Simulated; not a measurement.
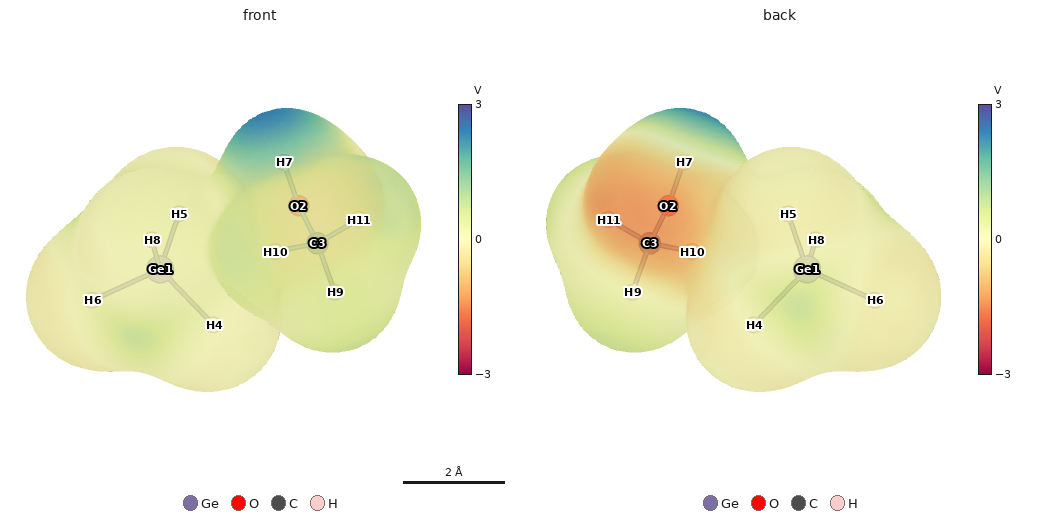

GeH4···CH4O. The molecular electrostatic potential painted on the density surface at 0.002 e/bohr³, seen from the front and from behind; red is negative and blue positive.

The product side of a reaction path; geometry: PBE0-D4/def2-TZVP.

Theory: RKS PBE0-D4/def2-TZVPP.

Input

```
crystal:
  periodic: [false, false, false]
  atoms:
    - {symbol: Ge, position_ang: [-0.550707, 1.617168, 1.032078]}
    - {symbol: O, position_ang: [0.833913, -0.346424, -1.067741]}
    - {symbol: C, position_ang: [0.200305, -1.594668, -0.893629]}
    - {symbol: H, position_ang: [-1.634530, 1.049404, 0.109793]}
    - {symbol: H, position_ang: [0.461620, 2.446396, 0.235374]}
    - {symbol: H, position_ang: [-1.218215, 2.523796, 2.083210]}
    - {symbol: H, position_ang: [1.718322, -0.398021, -0.698812]}
    - {symbol: H, position_ang: [0.163003, 0.475789, 1.771606]}
    - {symbol: H, position_ang: [-0.795696, -1.509994, -1.328909]}
    - {symbol: H, position_ang: [0.089744, -1.859930, 0.164963]}
    - {symbol: H, position_ang: [0.732242, -2.403520, -1.408030]}
basis:
  gaussian: {orbitals: def2-TZVPP}
hamiltonian: {xc: pbe0, dispersion: d4}
output: {orbitals: {seedname: orbitals}}
```

Launched as:

```sh
dft run in.yaml --threads 4 --pin off --events-out ev --progress --plain --max-ram 9574MiB
```

Q: Which sites attract a positive test charge, and which a negative one?

A: A positive charge is drawn to the negative regions and a negative charge to the positive ones. The most negative region (about −1.5 V) lies over O2, the most positive (about +2.4 V) over H7. O2 is a likely acceptor of a hydrogen bond.

A run of the PBE0-D4/def2-TZVPP calculation behind this (11 atoms in its input) took 2 s of wall time on 4 threads of Arm Neoverse V1. The host was shared with other jobs. The program was a development build.
